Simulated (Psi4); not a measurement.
# S2F2 (Difluorodisulfane) at DSD-PBEP86/6-311+G(d,p) (density fitting for correlation)

What is the vertical ionisation energy of S2F2 (Difluorodisulfane) at DSD-PBEP86/6-311+G** (density fitting for correlation)? 

The results are computed with Psi4 1.11.

**1. The structure to begin with**

S2F2: 4 atoms, total charge 0, spin state singlet. SMILES: `FSSF`. The shape is that of a PBE0-D4/def2-TZVP optimisation.

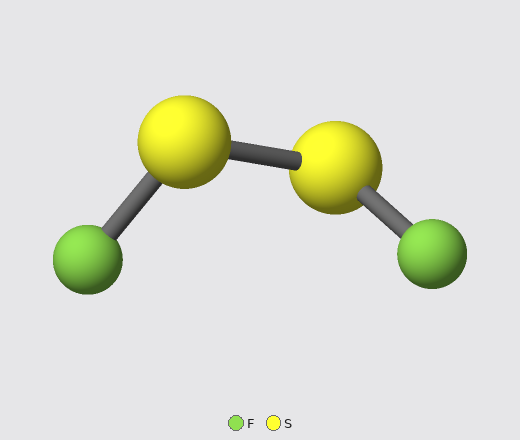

The structure, seen from a chosen angle (fluorine green, sulfur yellow).

**2. A single-point energy at DSD-PBEP86/6-311+G(d,p) (density fitting for correlation)**

The input, calc.dat:

```
memory 1600 mb

molecule molecule1 {
  0 1
  F     -1.783750    -0.199930    -0.621590
  S     -0.467670     0.764150    -0.632370
  S      1.044990    -0.276390    -0.184720
  F      1.206410    -0.287820     1.438680
  symmetry c1
  no_reorient
  no_com
}

set {
  puream true
  e_convergence 1e-09
  d_convergence 1e-08
  scf_type pk
  dft_radial_points 99
  dft_spherical_points 590
  num_frozen_docc 12
}

energy_value = energy('dsd-pbep86/6-311+G**')
```

The run is started by

```console
$ psi4 calc.dat calc.out -n 1
```

calc.out:

```text
Psi4 1.11 release

   => Loading Basis Set <=

    Name: 6-311+G**
    Role: ORBITAL
    Keyword: BASIS

         ---------------------------------------------------------
                                   SCF
                              RKS Reference
                        1 Threads,   1525 MiB Core
         ---------------------------------------------------------

  ==> Geometry <==

    Molecular point group: c1
    Full point group: C1

    Geometry (in Angstrom), charge = 0, multiplicity = 1:

       Center              X                  Y                   Z               Mass
    ------------   -----------------  -----------------  -----------------  -----------------
         F           -1.783750000000    -0.199930000000    -0.621590000000    18.998403162730
         S           -0.467670000000     0.764150000000    -0.632370000000    31.972071174400
         S            1.044990000000    -0.276390000000    -0.184720000000    31.972071174400
         F            1.206410000000    -0.287820000000     1.438680000000    18.998403162730

  Running in c1 symmetry.

  Rotational constants: A =      0.36256  B =      0.09241  C =      0.08468 [cm^-1]
  Rotational constants: A =  10869.24936  B =   2770.44703  C =   2538.74629 [MHz]
  Nuclear repulsion =  230.128319113788450

  Charge       = 0
  Multiplicity = 1
  Electrons    = 50
  Nalpha       = 25
  Nbeta        = 25

  ==> Algorithm <==

  SCF Algorithm Type is PK.
  DIIS enabled.
  MOM disabled.
  Fractional occupation disabled.
  Guess Type is SAD.
  Energy threshold   = 1.00e-09
  Density threshold  = 1.00e-08
  Integral threshold = 1.00e-12

  ==> Primary Basis <==

  Basis Set: 6-311+G**
    Blend: 6-311+G**
    Number of shells: 48
    Number of basis functions: 104
    Number of Cartesian functions: 108
    Spherical Harmonics?: true
    Max angular momentum: 2

  ==> DFT Potential <==

   => LibXC <=

    Version 7.1.2

   => Composite Functional: DSD-PBEP86 <=

    DSD-PBEP86 SCS Double Hybrid XC Functional (not dispersion corrected)

    Deriv               =              1
    GGA                 =           TRUE
    Meta                =          FALSE

    Exchange Hybrid     =           TRUE
    MP2 Hybrid          =           TRUE

   => Exchange Functionals <=

    0.2800     XC_GGA_X_PBE

   => Exact (HF) Exchange <=

    0.7200               HF

   => Correlation Functionals <=

    0.4400     XC_GGA_C_P86

   => MP2 Correlation <=

    MP2 SCS Hybrid      =           TRUE
    MP2 OS Alpha        =       0.510000
    MP2 SS Alpha        =       0.360000

   => LibXC Density Thresholds  <==

    XC_GGA_C_P86:  1.00E-15
    XC_GGA_X_PBE:  1.00E-15

   => Molecular Quadrature <=

    Radial Scheme          =       TREUTLER
    Pruning Scheme         =           NONE
    Nuclear Scheme         =       TREUTLER

    Blocking Scheme        =         OCTREE
    BS radius alpha        =              1
    Pruning alpha          =              1
    Radial Points          =             99
    Spherical Points       =            590
    Total Points           =         227371
    Total Blocks           =           1747
    Max Points             =            256
    Max Functions          =             92
    Weights Tolerance      =       1.00E-15

  ==> Integral Setup <==

  Using in-core PK algorithm.
   Calculation information:
      Number of atoms:                   4
      Number of AO shells:              48
      Number of primitives:             88
      Number of atomic orbitals:       108
      Number of basis functions:       104

      Integral cutoff                 1.00e-12
      Number of threads:                 1

  Performing in-core PK
  Using 29817060 doubles for integral storage.
  We computed 528401 shell quartets total.
  Whereas there are 692076 unique shell quartets.

  ==> DiskJK: Disk-Based J/K Matrices <==

    J tasked:                  Yes
    K tasked:                  Yes
    wK tasked:                  No
    Memory [MiB]:              892
    Schwarz Cutoff:          1E-12

  Cached 50.0% of DFT collocation blocks in 0.230 [GiB].

  Minimum eigenvalue in the overlap matrix is 1.0516881574E-03.
  Reciprocal condition number of the overlap matrix is 1.7262210756E-04.
    Using symmetric orthogonalization.

  ==> Pre-Iterations <==

  SCF Guess: Superposition of Atomic Densities via on-the-fly atomic UHF (no occupation information).

   -------------------------
    Irrep   Nso     Nmo
   -------------------------
     A        104     104
   -------------------------
    Total     104     104
   -------------------------

  ==> Iterations <==

                        Total Energy        Delta E     RMS |[F,P]|

   @RKS iter SAD:  -994.56435124810491   -9.94564e+02   0.00000e+00
   @RKS iter   1:  -994.70621532124039   -1.41864e-01   4.72639e-03 DIIS/ADIIS
   @RKS iter   2:  -994.72780554686653   -2.15902e-02   4.04591e-03 DIIS/ADIIS
   @RKS iter   3:  -994.77906447372948   -5.12589e-02   6.72759e-04 DIIS/ADIIS
   @RKS iter   4:  -994.78098495653808   -1.92048e-03   1.13982e-04 DIIS/ADIIS
   @RKS iter   5:  -994.78125654078531   -2.71584e-04   2.88873e-05 DIIS
   @RKS iter   6:  -994.78127810392277   -2.15631e-05   1.06817e-05 DIIS
   @RKS iter   7:  -994.78128021307020   -2.10915e-06   1.62290e-06 DIIS
   @RKS iter   8:  -994.78128024962939   -3.65592e-08   3.37758e-07 DIIS
   @RKS iter   9:  -994.78128025105127   -1.42188e-09   1.01514e-07 DIIS
   @RKS iter  10:  -994.78128025116700   -1.15733e-10   2.17617e-08 DIIS
   @RKS iter  11:  -994.78128025117371   -6.70752e-12   9.72500e-09 DIIS
  Energy and wave function converged.

  ==> Post-Iterations <==

   Electrons on quadrature grid:
      Ntotal   =   50.0000001669 ; deviation = 1.669e-07

    Orbital Energies [Eh]
    ---------------------

    Doubly Occupied:

       1A    -91.007145     2A    -91.007142     3A    -25.767432
       4A    -25.767429     5A     -8.737667     6A     -8.737338
       7A     -6.515171     8A     -6.514784     9A     -6.511209
      10A     -6.510625    11A     -6.506516    12A     -6.506512
      13A     -1.502474    14A     -1.498193    15A     -1.057435
      16A     -0.838200    17A     -0.692435    18A     -0.646123
      19A     -0.645372    20A     -0.623944    21A     -0.623537
      22A     -0.577100    23A     -0.473838    24A     -0.406795
      25A     -0.395695

    Virtual:

      26A      0.012781    27A      0.018213    28A      0.045660
      29A      0.049394    30A      0.077558    31A      0.083949
      32A      0.101005    33A      0.103930    34A      0.118486
      35A      0.120609    36A      0.167689    37A      0.259527
      38A      0.269964    39A      0.304167    40A      0.311028
      41A      0.339052    42A      0.343098    43A      0.344745
      44A      0.352698    45A      0.357162    46A      0.371428
      47A      0.378874    48A      0.399668    49A      0.453025
      50A      0.466173    51A      0.693745    52A      0.711814
      53A      0.767144    54A      0.768873    55A      0.839261
      56A      0.881288    57A      0.886732    58A      1.025817
      59A      1.033263    60A      1.104264    61A      1.107297
      62A      1.374187    63A      1.464586    64A      1.494209
      65A      1.504713    66A      1.515933    67A      1.539482
      68A      1.563879    69A      1.774857    70A      1.776245
      71A      1.880980    72A      1.910383    73A      1.956852
      74A      1.983034    75A      2.089479    76A      2.141239
      77A      4.027423    78A      4.027503    79A      4.027758
      80A      4.030273    81A      4.042184    82A      4.046513
      83A      4.049666    84A      4.068646    85A      4.325902
      86A      4.338621    87A      6.658846    88A      6.671640
      89A      6.683198    90A      6.687712    91A      6.713818
      92A      6.716186    93A      8.113315    94A      8.220923
      95A     17.892855    96A     17.892945    97A     17.915531
      98A     17.949664    99A     17.964221   100A     18.051126
     101A     68.023383   102A     68.032269   103A    191.002309
     104A    191.116579

    Final Occupation by Irrep:
              A
    DOCC [    25 ]
    NA   [    25 ]
    NB   [    25 ]

  @RKS Final Energy:  -994.78128025117371

   => Energetics <=

    Nuclear Repulsion Energy =            230.1283191137884501
    One-Electron Energy =               -1835.1015435293916198
    Two-Electron Energy =                 630.7134237979320233
    DFT Exchange-Correlation Energy =     -20.5214796335024694
    Empirical Dispersion Energy =           0.0000000000000000
    VV10 Nonlocal Energy =                  0.0000000000000000
    Total Energy =                       -994.7812802511737118

Computation Completed

Properties will be evaluated at   0.000000,   0.000000,   0.000000 [a0]

Properties computed using the SCF density matrix

 Multipole Moments:

 ------------------------------------------------------------------------------------
     Multipole            Electronic (a.u.)      Nuclear  (a.u.)        Total (a.u.)
 ------------------------------------------------------------------------------------

 L = 1.  Multiply by 2.5417464519 to convert [e a0] to [Debye]
 Dipole X            :         -7.2374554            7.6364967            0.3990413
 Dipole Y            :         -6.1151799            6.4522998            0.3371199
 Dipole Z            :         10.2437945          -10.8085342           -0.5647397
 Magnitude           :                                                    0.7692950

 ------------------------------------------------------------------------------------

	total time  =         11 seconds =       0.18 minutes

   => Loading Basis Set <=

    Name: (6-311+G** AUX)
    Role: RIFIT
    Keyword: DF_BASIS_MP2

	 --------------------------------------------------------
	                          DF-MP2
	      2nd-Order Density-Fitted Moller-Plesset Theory
	              RMP2 Wavefunction,   1 Threads

	 --------------------------------------------------------

   => Auxiliary Basis Set <=

  Basis Set: (6-311+G** AUX)
    Blend: HEAVY-AUG-CC-PVTZ-RI
    Number of shells: 130
    Number of basis functions: 506
    Number of Cartesian functions: 654
    Spherical Harmonics?: true
    Max angular momentum: 4

	 --------------------------------------------------------
	                 NBF =   104, NAUX =   506
	 --------------------------------------------------------
	   CLASS    FOCC     OCC    AOCC    AVIR     VIR    FVIR
	   PAIRS      12      25      13      79      79       0
	 --------------------------------------------------------

	-----------------------------------------------------------
	 ==================> DF-MP2 Energies <====================
	-----------------------------------------------------------
	 Reference Energy          =    -994.7812802511737118 [Eh]
	 Singles Energy            =      -0.0000000000000000 [Eh]
	 Same-Spin Energy          =      -0.2078253812637442 [Eh]
	 Opposite-Spin Energy      =      -0.5593992466777780 [Eh]
	 Correlation Energy        =      -0.7672246279415221 [Eh]
	 Total Energy              =    -995.5485048791152849 [Eh]
	-----------------------------------------------------------
	 ================> DF-SCS-MP2 Energies <==================
	-----------------------------------------------------------
	 SCS Same-Spin Scale       =       0.3600000000000000 [-]
	 SCS Opposite-Spin Scale   =       0.5100000000000000 [-]
	 SCS Same-Spin Energy      =      -0.0748171372549479 [Eh]
	 SCS Opposite-Spin Energy  =      -0.2852936158056668 [Eh]
	 SCS Correlation Energy    =      -0.7405542231012483 [Eh]
	 SCS Total Energy          =    -995.5218344742750105 [Eh]
	-----------------------------------------------------------

    DSD-PBEP86 Energy Summary
    -------------------------
    DFT Reference Energy                  =  -994.7812802511737118
    Scaled MP2 Correlation                =    -0.3601107530606147
    @Final double-hybrid DFT total energy =  -995.1413910042343787

	total time  =          0 seconds =       0.00 minutes

    Psi4 run time: 0:00:11.82
```

Run time: 13 s. Hardware: 1 thread of Intel Xeon Platinum 8259CL at 2.50GHz (Skylake/Cascade Lake), shared host; peak memory 0.67 GiB.

(Part 1 of 2 ends here.)
